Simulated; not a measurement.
# The network of 61SiO₂–39Al₂O₃ (mol %) glass

A 61SiO₂–39Al₂O₃ (mol %) glass at 2.64 g/cm³. 106 atoms were held at 5000 K as a melt, then quenched to 300 K at 50 K/ps, with the pair potential of Pedone and co-workers (2006). After that cell and atoms were relaxed with PBE, which took the density from 2.58 to 2.64 g/cm³.

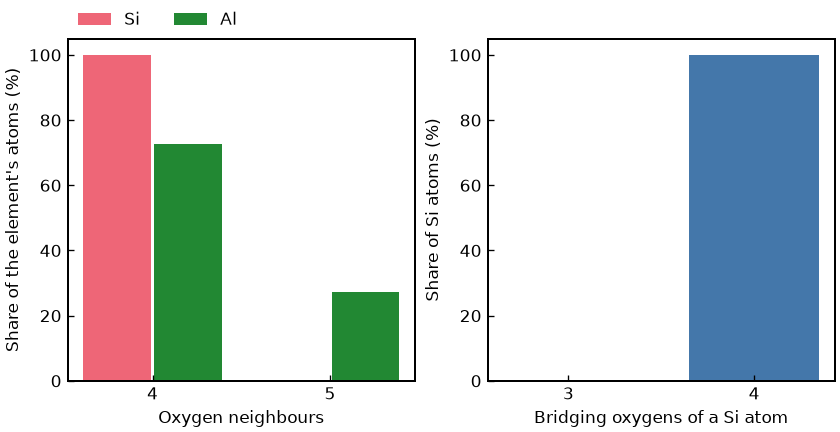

All 17 Si atoms have four oxygen neighbours. Of the 22 Al atoms 16 have four oxygen neighbours and 6 have five. An oxygen bridges where it is bound to two or more Si or Al atoms: all 67 oxygens do. On average a Si atom has 4.00 bridging oxygens. Of the 115 pairs of neighbouring units (each a Si or Al atom with its oxygens), 107 share a corner and 8 an edge.

Unless a measurement is named, the values are calculated.

Measured cost: 2.5 min on 4 threads of Arm Neoverse V2, shared host (cell relaxation, PBE, Al22Si17O67, 106 atoms, k-mesh 1×1×1, cutoff 420 eV).
